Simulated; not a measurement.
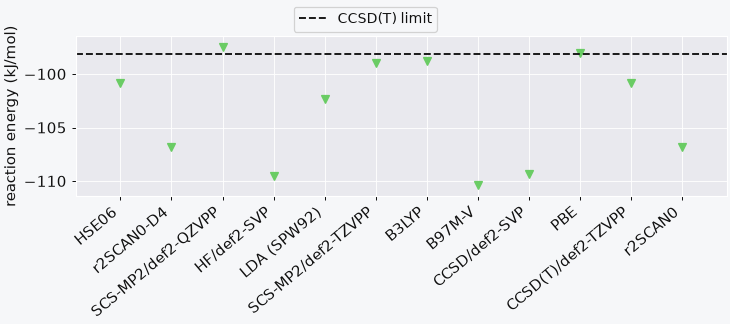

Electronic reaction energy of AlBNH₄F ([NH2][AlH][BH]F) + Si₂H₅Br ([SiH3][SiH2]Br) → AlNH₃Br ([NH2][AlH][Br]) + BSi₂H₆F (FB[SiH2][SiH3]) (SMILES in brackets) at several levels (functionals in def2-TZVPP unless a basis is named), isolated molecules at PBE0-D4 triple-zeta geometries, minima by their frequencies, no zero-point or thermal terms. The line is frozen-core CCSD(T) at the basis limit (MP2 extrapolated from triple and quadruple zeta, plus CCSD(T) less MP2 in a smaller set). No dispersion term is added to HSE06, B3LYP, PBE and r2SCAN0. The distance of SCS-MP2/def2-QZVPP, HF/def2-SVP, SCS-MP2/def2-TZVPP, CCSD/def2-SVP and CCSD(T)/def2-TZVPP to the limit includes basis error.

> What range do the values span, the line included?

From −110.4 kJ/mol (B97M-V) to −97.5 kJ/mol (SCS-MP2/def2-QZVPP).

> Give the values.

```csv
level,kJ/mol,less CCSD(T) limit
HSE06,−100.9,−2.7
r2SCAN0-D4,−106.9,−8.7
SCS-MP2/def2-QZVPP,−97.5,0.7
HF/def2-SVP,−109.6,−11.4
LDA (SPW92),−102.3,−4.2
SCS-MP2/def2-TZVPP,−99.0,−0.8
B3LYP,−98.8,−0.7
B97M-V,−110.4,−12.2
CCSD/def2-SVP,−109.3,−11.1
PBE,−98.1,0.1
CCSD(T)/def2-TZVPP,−100.9,−2.7
r2SCAN0,−106.8,−8.7
CCSD(T) limit,−98.2,0.0
```

Known limits of this run: no scalar relativity up to krypton; outer-core shells are correlated without core-valence functions, which makes the correlated values less sure; one conformer of each flexible molecule.
